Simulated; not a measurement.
# A vibronic line shape

A model of a colour centre with displaced harmonic modes; the modes are chosen for illustration and stand for no material. The left panel shows three vibrations and how strongly an electronic transition excites each, the right one the spectrum that follows, at 77 K, 150 K and 300 K. The transition without any vibration lies at 4.125 eV (dashed).

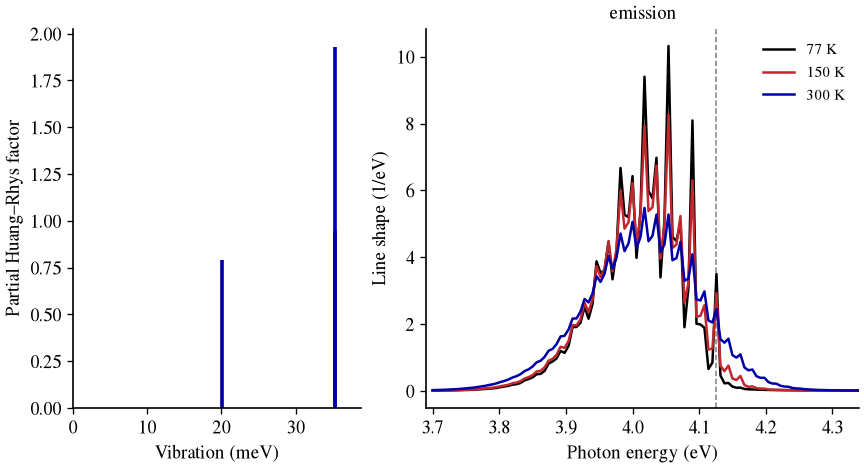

The Huang–Rhys factors add up to 3.66, the mean number of quanta that the transition leaves behind at low temperature. The mode at 35.3 meV carries the largest part of the relaxation energy, which is 0.12 eV in all. At absolute zero the zero-phonon line has a share exp(−3.66) = 0.026 of the line shape, before the factor of the photon energy that emission and absorption add; the rest makes the sideband.

Values given without a source come from calculations.

Run time: 0.48 s on 1 thread of Intel Xeon 6975P-C (Granite Rapids), shared host (sum-sidebands (post-processing)).
